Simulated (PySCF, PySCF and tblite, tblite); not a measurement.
# C₆H₁₂S: a path driven as ring inversion, and NMR exchange, part 2 of 4

PySCF and tblite. Atoms count from 0.

## Step 12: Saddle search, leg 3

What the job is given:

```
{"job": {"xc": "GFN2-xTB", "basis": "xTB", "kind": "saddle"}, "charge": 0, "multiplicity": 1}
C      1.959095     0.533520     0.083589
C      1.191846    -0.777921     0.142627
C      0.177865    -0.981743    -0.973974
C     -0.754077     0.212020    -1.132403
C     -1.576494     0.593697     0.116137
C     -1.177447     0.069710     1.507719
S      0.324371    -0.962593     1.736701
H      2.462978     0.634597    -0.876658
H      1.295826     1.382800     0.225389
H      2.705604     0.555078     0.874094
H      1.898112    -1.612692     0.148185
H      0.710730    -1.130420    -1.916659
H     -0.394996    -1.888310    -0.765399
H     -1.449292     0.001643    -1.947102
H     -0.153926     1.068645    -1.445743
H     -1.604951     1.683235     0.173991
H     -2.603982     0.263027    -0.051295
H     -1.041201     0.913336     2.186718
H     -1.970062    -0.557628     1.914085
```

Output:

```text
step      E/eV     max force
  0    -604.32537   0.1969
  1    -604.32203   0.0894
  2    -604.32340   0.1454
  3    -604.32811   0.1098
  4    -604.33153   0.1255
  5    -604.33621   0.1808
  6    -604.34445   0.0592
  7    -604.35236   0.1064
  8    -604.34779   0.0209
  9    -604.35269   0.0360
 10    -604.35795   0.0443
 11    -604.36362   0.0320
 12    -604.37165   0.0622
 13    -604.36688   0.0249
 14    -604.37148   0.0314
 15    -604.37616   0.0352
 16    -604.38090   0.0285
 17    -604.38738   0.0434
 18    -604.39372   0.0490
 19    -604.39982   0.0481
 20    -604.40748   0.0713
 21    -604.41454   0.0431
 22    -604.42042   0.0836
 23    -604.41741   0.0174
 24    -604.42075   0.0282
 25    -604.42350   0.0292
 26    -604.42569   0.0167
 27    -604.42753   0.0457
 28    -604.42664   0.0071
 29    -604.42762   0.0148
 30    -604.42829   0.0172
 31    -604.42870   0.0087
 32    -604.42885   0.0153
 33    -604.42889   0.0030
lowest wavenumbers (cm-1): -134.6 47.0 215.7 266.7 303.7 319.0
```

Point group C1; 1 imaginary mode, 135i cm⁻¹, carried by C5, S6, H18, H17. It was not shown to link both ends.

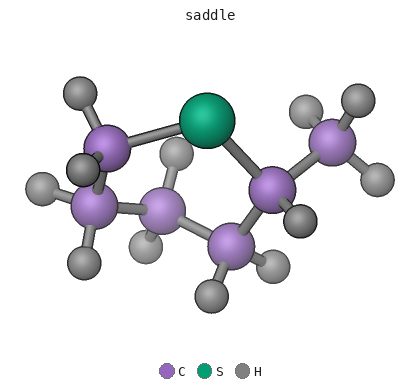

The saddle point.

## Step 13: Shieldings, start: PBE0/pcSseg-1

What the job is given:

```
{"job": {"kind": "nmr", "xc": "PBE0", "basis": "pcSseg-1", "pop": false}, "charge": 0, "multiplicity": 1}
C      2.542705    -0.199109     0.233913
C      1.032593    -0.360847     0.280597
C      0.376730    -0.029941    -1.053816
C     -1.127453    -0.296834    -1.050627
C     -1.860201     0.578083    -0.035957
C     -1.385833     0.307183     1.381535
S      0.367683     0.747791     1.584836
H      2.971010    -0.881874    -0.497540
H      2.802467     0.820143    -0.042830
H      2.976607    -0.410392     1.208261
H      0.773521    -1.380257     0.585604
H      0.561341     1.021483    -1.286833
H      0.848446    -0.635347    -1.832974
H     -1.307585    -1.349966    -0.816678
H     -1.527991    -0.103963    -2.048036
H     -1.694050     1.631285    -0.273202
H     -2.934358     0.383132    -0.092359
H     -1.926309     0.915446     2.105496
H     -1.499126    -0.746763     1.643149
```

Output:

```text
coarse grid: 15584 points
cycle   1  E = -633.5026101772  dE =  7.054e-01  |g| = 3.738e-01  |ddm| = 3.822e+00
cycle   2  E = -633.5024532630  dE =  1.569e-04  |g| = 3.955e-01  |ddm| = 7.639e-01
cycle   3  E = -633.5427729812  dE = -4.032e-02  |g| = 4.392e-02  |ddm| = 3.821e-01
cycle   4  E = -633.5431388732  dE = -3.659e-04  |g| = 2.274e-02  |ddm| = 8.806e-02
cycle   5  E = -633.5432609347  dE = -1.221e-04  |g| = 5.388e-03  |ddm| = 2.943e-02
cycle   6  E = -633.5432673810  dE = -6.446e-06  |g| = 1.200e-03  |ddm| = 5.775e-03
final grid: 143464 points
cycle   7  E = -633.5902749345  dE = -5.405e-05  |g| = 9.995e-03  |ddm| = 3.584e-02
cycle   8  E = -633.5902593231  dE =  1.561e-05  |g| = 1.268e-02  |ddm| = 2.026e-02
cycle   9  E = -633.5903000649  dE = -4.074e-05  |g| = 1.047e-03  |ddm| = 1.274e-02
cycle  10  E = -633.5903003295  dE = -2.647e-07  |g| = 2.435e-04  |ddm| = 1.413e-03
cycle  11  E = -633.5903003426  dE = -1.313e-08  |g| = 5.696e-05  |ddm| = 2.154e-04
cycle  12  E = -633.5903003434  dE = -7.417e-10  |g| = 1.733e-05  |ddm| = 8.295e-05
converged SCF energy = -633.5903003434

GIAO shielding tensors (ppm)
atom      isotropic    diamagn.    paramagn.     s11        s22        s33       span
  0 C      163.368     245.272     -81.903    144.064    156.487    189.554     45.491
  1 C      140.074     249.525    -109.450    131.570    137.939    150.713     19.143
  2 C      145.747     248.239    -102.492    130.994    148.010    158.236     27.242
  3 C      155.132     246.577     -91.445    151.268    156.539    157.589      6.321
  4 C      155.201     246.972     -91.770    141.856    156.292    167.456     25.600
  5 C      149.465     249.943    -100.479    142.524    148.294    157.576     15.052
  6 S      456.571    1056.685    -600.114    304.593    446.382    618.738    314.146
  7 H       30.470      28.686       1.784     26.004     27.674     37.733     11.730
  8 H       30.665      29.293       1.372     26.686     28.882     36.428      9.741
  9 H       30.360      28.590       1.771     25.446     28.155     37.480     12.034
 10 H       29.165      32.561      -3.396     26.158     27.427     33.911      7.753
 11 H       30.381      31.643      -1.262     27.381     29.282     34.479      7.098
 12 H       29.864      31.697      -1.834     24.652     29.092     35.847     11.195
 13 H       30.478      31.251      -0.773     26.940     28.471     36.025      9.085
 14 H       29.818      29.898      -0.080     24.565     27.853     37.036     12.472
 15 H       30.224      30.078       0.147     27.206     27.731     35.737      8.531
 16 H       29.823      29.007       0.816     24.916     27.483     37.069     12.153
 17 H       29.189      29.713      -0.524     23.590     27.067     36.909     13.319
 18 H       29.028      30.734      -1.707     24.080     27.708     35.295     11.215
```

Run time: 24 s. Hardware: 1 thread of Arm Neoverse V1, shared host; peak memory 0.85 GiB.

In short: HOMO -6.20 eV, LUMO 1.08 eV; dipole 1.84 D.

## Step 14: Shieldings, saddle of leg 3: PBE0/pcSseg-1

What the job is given:

```
{"job": {"kind": "nmr", "xc": "PBE0", "basis": "pcSseg-1", "pop": false}, "charge": 0, "multiplicity": 1}
C      2.383485     0.191333    -0.122763
C      1.158074    -0.665943     0.166847
C      0.165059    -0.647977    -0.989665
C     -0.814895     0.519504    -0.918982
C     -1.890702     0.224826     0.120186
C     -1.356295     0.194790     1.548792
S      0.452552    -0.058368     1.766757
H      2.930415    -0.211188    -0.973805
H      2.088810     1.214149    -0.345531
H      3.043819     0.206994     0.740994
H      1.477486    -1.692696     0.367484
H      0.739573    -0.598292    -1.917949
H     -0.405009    -1.580449    -1.005067
H     -1.288247     0.657883    -1.892591
H     -0.288554     1.440893    -0.663052
H     -2.677735     0.980170     0.064099
H     -2.343661    -0.740257    -0.121206
H     -1.527195     1.150632     2.044919
H     -1.846980    -0.586005     2.130533
```

Output:

```text
coarse grid: 15584 points
cycle   1  E = -633.4873960489  dE =  6.801e-01  |g| = 3.711e-01  |ddm| = 3.812e+00
cycle   2  E = -633.4878856916  dE = -4.896e-04  |g| = 3.908e-01  |ddm| = 7.516e-01
cycle   3  E = -633.5269078484  dE = -3.902e-02  |g| = 4.482e-02  |ddm| = 3.690e-01
cycle   4  E = -633.5273210552  dE = -4.132e-04  |g| = 2.025e-02  |ddm| = 9.328e-02
cycle   5  E = -633.5274164316  dE = -9.538e-05  |g| = 5.704e-03  |ddm| = 2.944e-02
cycle   6  E = -633.5274236661  dE = -7.235e-06  |g| = 1.291e-03  |ddm| = 5.666e-03
final grid: 143464 points
cycle   7  E = -633.5743008830  dE = -5.480e-05  |g| = 1.036e-02  |ddm| = 3.838e-02
cycle   8  E = -633.5742830154  dE =  1.787e-05  |g| = 1.331e-02  |ddm| = 2.174e-02
cycle   9  E = -633.5743280841  dE = -4.507e-05  |g| = 8.765e-04  |ddm| = 1.348e-02
cycle  10  E = -633.5743282633  dE = -1.792e-07  |g| = 2.391e-04  |ddm| = 1.276e-03
cycle  11  E = -633.5743282759  dE = -1.264e-08  |g| = 6.044e-05  |ddm| = 2.138e-04
cycle  12  E = -633.5743282768  dE = -8.702e-10  |g| = 1.423e-05  |ddm| = 8.605e-05
converged SCF energy = -633.5743282768

GIAO shielding tensors (ppm)
atom      isotropic    diamagn.    paramagn.     s11        s22        s33       span
  0 C      159.700     247.198     -87.499    133.562    159.399    186.138     52.576
  1 C      146.507     247.044    -100.538    124.073    148.801    166.646     42.573
  2 C      151.589     247.146     -95.556    142.936    148.293    163.540     20.605
  3 C      166.422     246.948     -80.527    162.233    165.471    171.560      9.327
  4 C      160.547     246.322     -85.775    150.530    159.617    171.493     20.963
  5 C      157.536     247.326     -89.790    129.960    164.518    178.129     48.169
  6 S      550.219    1055.976    -505.757    411.519    525.720    713.417    301.899
  7 H       30.794      29.216       1.578     26.089     27.482     38.810     12.721
  8 H       30.270      29.887       0.383     26.430     29.879     34.501      8.070
  9 H       30.499      29.262       1.237     25.432     28.765     37.299     11.867
 10 H       28.216      31.297      -3.082     23.713     26.109     34.825     11.112
 11 H       30.080      31.560      -1.480     25.458     28.733     36.050     10.592
 12 H       30.269      31.639      -1.371     26.328     28.320     36.158      9.830
 13 H       30.405      30.241       0.164     24.784     28.308     38.122     13.338
 14 H       30.207      30.860      -0.653     26.587     29.275     34.758      8.171
 15 H       29.648      29.016       0.632     24.586     27.517     36.841     12.255
 16 H       30.415      30.441      -0.026     26.079     28.414     36.751     10.672
 17 H       28.822      29.651      -0.830     22.566     27.524     36.375     13.808
 18 H       28.546      29.231      -0.685     22.153     27.261     36.224     14.071
```

Wall time 24 s (1 thread of Arm Neoverse V1, shared host); peak memory 0.85 GiB.

This run: HOMO -6.00 eV, LUMO 1.22 eV; dipole 2.04 D.

## Step 15: Shieldings, end: PBE0/pcSseg-1

What the job is given:

```
{"job": {"kind": "nmr", "xc": "PBE0", "basis": "pcSseg-1", "pop": false}, "charge": 0, "multiplicity": 1}
C      2.038811     0.364642     0.222288
C      1.093448    -0.823657     0.136190
C      0.172094    -0.803963    -1.080533
C     -0.836796     0.343706    -1.079519
C     -1.790877     0.260362     0.109732
C     -1.053079     0.381363     1.431607
S      0.105555    -1.001965     1.670120
H      2.659960     0.408827    -0.670852
H      1.497149     1.302845     0.309700
H      2.684657     0.262023     1.091275
H      1.684751    -1.743826     0.115411
H      0.790921    -0.741063    -1.979903
H     -0.372856    -1.750691    -1.115039
H     -1.414567     0.300850    -2.005274
H     -0.314334     1.302484    -1.063496
H     -2.531090     1.062269     0.043182
H     -2.321780    -0.694189     0.084103
H     -0.493102     1.315171     1.494193
H     -1.739517     0.325632     2.275512
```

Output:

```text
coarse grid: 15584 points
cycle   1  E = -633.4988720768  dE =  7.086e-01  |g| = 3.772e-01  |ddm| = 3.811e+00
cycle   2  E = -633.4975121814  dE =  1.360e-03  |g| = 4.058e-01  |ddm| = 7.646e-01
cycle   3  E = -633.5393703517  dE = -4.186e-02  |g| = 5.201e-02  |ddm| = 3.858e-01
cycle   4  E = -633.5399362800  dE = -5.659e-04  |g| = 2.216e-02  |ddm| = 9.582e-02
cycle   5  E = -633.5400488166  dE = -1.125e-04  |g| = 5.859e-03  |ddm| = 2.835e-02
cycle   6  E = -633.5400563648  dE = -7.548e-06  |g| = 1.241e-03  |ddm| = 5.492e-03
final grid: 143464 points
cycle   7  E = -633.5883217922  dE = -6.530e-05  |g| = 1.016e-02  |ddm| = 4.067e-02
cycle   8  E = -633.5883040208  dE =  1.777e-05  |g| = 1.315e-02  |ddm| = 2.062e-02
cycle   9  E = -633.5883476152  dE = -4.359e-05  |g| = 1.042e-03  |ddm| = 1.307e-02
cycle  10  E = -633.5883478699  dE = -2.547e-07  |g| = 2.570e-04  |ddm| = 1.470e-03
cycle  11  E = -633.5883478841  dE = -1.419e-08  |g| = 7.942e-05  |ddm| = 2.453e-04
cycle  12  E = -633.5883478856  dE = -1.481e-09  |g| = 1.790e-05  |ddm| = 9.771e-05
cycle  13  E = -633.5883478857  dE = -7.958e-11  |g| = 5.491e-06  |ddm| = 2.644e-05
converged SCF energy = -633.5883478857

GIAO shielding tensors (ppm)
atom      isotropic    diamagn.    paramagn.     s11        s22        s33       span
  0 C      166.476     247.217     -80.741    137.182    174.576    187.669     50.487
  1 C      146.654     247.984    -101.330    136.733    147.808    155.421     18.688
  2 C      150.210     246.502     -96.293    135.634    151.887    163.108     27.474
  3 C      163.296     246.629     -83.333    154.036    163.688    172.165     18.129
  4 C      154.744     246.774     -92.030    142.774    155.694    165.764     22.990
  5 C      157.059     248.910     -91.852    148.581    151.780    170.815     22.235
  6 S      469.785    1055.905    -586.120    355.671    466.746    586.937    231.265
  7 H       30.648      29.492       1.156     25.741     27.908     38.294     12.553
  8 H       29.699      30.406      -0.707     25.640     30.209     33.249      7.609
  9 H       30.234      29.188       1.046     25.613     28.098     36.990     11.377
 10 H       29.008      31.273      -2.265     25.032     26.350     35.642     10.610
 11 H       29.962      30.719      -0.756     25.388     28.047     36.452     11.063
 12 H       29.656      30.667      -1.011     26.360     27.530     35.079      8.719
 13 H       30.173      29.828       0.345     24.888     27.896     37.736     12.848
 14 H       30.114      31.096      -0.982     26.660     29.085     34.598      7.937
 15 H       29.777      29.135       0.643     24.937     27.458     36.937     12.000
 16 H       30.100      29.918       0.182     26.811     27.891     35.598      8.787
 17 H       28.722      30.367      -1.645     24.484     27.557     34.126      9.642
 18 H       29.512      29.403       0.109     23.973     27.176     37.386     13.413
```

It took 25 s on 1 thread of Arm Neoverse V1, shared host; peak memory 0.87 GiB.

This run: HOMO -6.18 eV, LUMO 1.23 eV; dipole 1.89 D.

## Step 16: Single-point energy, saddle of leg 1: PBE0/pcSseg-1

What the job is given:

```
{"job": {"kind": "sp", "xc": "PBE0", "basis": "pcSseg-1", "pop": false}, "charge": 0, "multiplicity": 1}
C      2.380536     0.150764     0.319900
C      1.112605    -0.679997     0.181678
C      0.361649    -0.340076    -1.106070
C     -1.157115    -0.417791    -0.994956
C     -1.659557     0.693786    -0.078797
C     -1.420719     0.370555     1.385134
S      0.138855    -0.530342     1.750475
H      3.018880     0.006846    -0.550571
H      2.133174     1.207292     0.402927
H      2.930561    -0.143278     1.210432
H      1.374230    -1.741948     0.183179
H      0.626160     0.675701    -1.413503
H      0.709929    -1.019397    -1.887886
H     -1.461747    -1.390847    -0.604004
H     -1.591081    -0.298868    -1.989343
H     -1.154291     1.625854    -0.344258
H     -2.732396     0.846963    -0.218468
H     -1.406991     1.275648     1.992930
H     -2.202683    -0.290867     1.761200
```

Output:

```text
coarse grid: 15584 points
cycle   1  E = -633.4878403889  dE =  6.794e-01  |g| = 3.707e-01  |ddm| = 3.814e+00
cycle   2  E = -633.4895826625  dE = -1.742e-03  |g| = 3.845e-01  |ddm| = 7.504e-01
cycle   3  E = -633.5274236755  dE = -3.784e-02  |g| = 4.408e-02  |ddm| = 3.600e-01
cycle   4  E = -633.5278199397  dE = -3.963e-04  |g| = 2.051e-02  |ddm| = 9.200e-02
cycle   5  E = -633.5279183640  dE = -9.842e-05  |g| = 5.530e-03  |ddm| = 2.906e-02
cycle   6  E = -633.5279251326  dE = -6.769e-06  |g| = 1.182e-03  |ddm| = 5.078e-03
final grid: 143464 points
cycle   7  E = -633.5747886505  dE = -5.136e-05  |g| = 9.798e-03  |ddm| = 3.884e-02
cycle   8  E = -633.5747731791  dE =  1.547e-05  |g| = 1.251e-02  |ddm| = 2.023e-02
cycle   9  E = -633.5748129404  dE = -3.976e-05  |g| = 8.832e-04  |ddm| = 1.263e-02
cycle  10  E = -633.5748131233  dE = -1.829e-07  |g| = 2.361e-04  |ddm| = 1.263e-03
cycle  11  E = -633.5748131355  dE = -1.225e-08  |g| = 6.094e-05  |ddm| = 2.204e-04
cycle  12  E = -633.5748131364  dE = -8.367e-10  |g| = 1.917e-05  |ddm| = 8.189e-05
converged SCF energy = -633.5748131364
```

It took 11 s on 1 thread of Arm Neoverse V1, shared host; peak memory 0.65 GiB.

This run: HOMO -6.00 eV, LUMO 1.16 eV; dipole 2.08 D.

**Single-point energy, minimum 1: PBE0/pcSseg-1**

What the job is given:

```
{"job": {"kind": "sp", "xc": "PBE0", "basis": "pcSseg-1", "pop": false}, "charge": 0, "multiplicity": 1}
C      1.964735     0.413851     0.461510
C      1.094773    -0.787237     0.116894
C      0.342701    -0.635741    -1.215927
C     -1.154533    -0.367207    -1.053169
C     -1.410815     0.756488    -0.052641
C     -1.148497     0.306370     1.384751
S     -0.059814    -1.157093     1.486269
H      2.743512     0.535752    -0.289894
H      1.378722     1.328639     0.500903
H      2.438891     0.266123     1.429556
H      1.727407    -1.678145     0.089880
H      0.792020     0.190949    -1.771875
H      0.468668    -1.542024    -1.810994
H     -1.657373    -1.273082    -0.708742
H     -1.571564    -0.099774    -2.025614
H     -0.772321     1.606118    -0.305347
H     -2.447064     1.091742    -0.131289
H     -0.704583     1.101579     1.984212
H     -2.068194    -0.018606     1.870411
```

Output:

```text
coarse grid: 15584 points
cycle   1  E = -633.4902628036  dE =  7.031e-01  |g| = 3.734e-01  |ddm| = 3.844e+00
cycle   2  E = -633.4892041143  dE =  1.059e-03  |g| = 4.003e-01  |ddm| = 7.529e-01
cycle   3  E = -633.5299255751  dE = -4.072e-02  |g| = 5.223e-02  |ddm| = 3.879e-01
cycle   4  E = -633.5304954161  dE = -5.698e-04  |g| = 2.202e-02  |ddm| = 1.018e-01
cycle   5  E = -633.5306064983  dE = -1.111e-04  |g| = 5.890e-03  |ddm| = 2.919e-02
cycle   6  E = -633.5306141508  dE = -7.653e-06  |g| = 1.267e-03  |ddm| = 5.559e-03
final grid: 143464 points
cycle   7  E = -633.5777940776  dE = -6.314e-05  |g| = 1.013e-02  |ddm| = 3.934e-02
cycle   8  E = -633.5777758346  dE =  1.824e-05  |g| = 1.321e-02  |ddm| = 2.108e-02
cycle   9  E = -633.5778198633  dE = -4.403e-05  |g| = 1.021e-03  |ddm| = 1.361e-02
cycle  10  E = -633.5778201099  dE = -2.466e-07  |g| = 2.444e-04  |ddm| = 1.522e-03
cycle  11  E = -633.5778201227  dE = -1.277e-08  |g| = 7.893e-05  |ddm| = 2.451e-04
cycle  12  E = -633.5778201241  dE = -1.464e-09  |g| = 1.806e-05  |ddm| = 9.689e-05
cycle  13  E = -633.5778201242  dE = -7.935e-11  |g| = 5.493e-06  |ddm| = 2.622e-05
converged SCF energy = -633.5778201242
```

It took 12 s on 1 thread of Arm Neoverse V1, shared host; peak memory 0.64 GiB.

In short: HOMO -6.12 eV, LUMO 1.27 eV; dipole 1.84 D.

(Continued in part 3 of 4.)
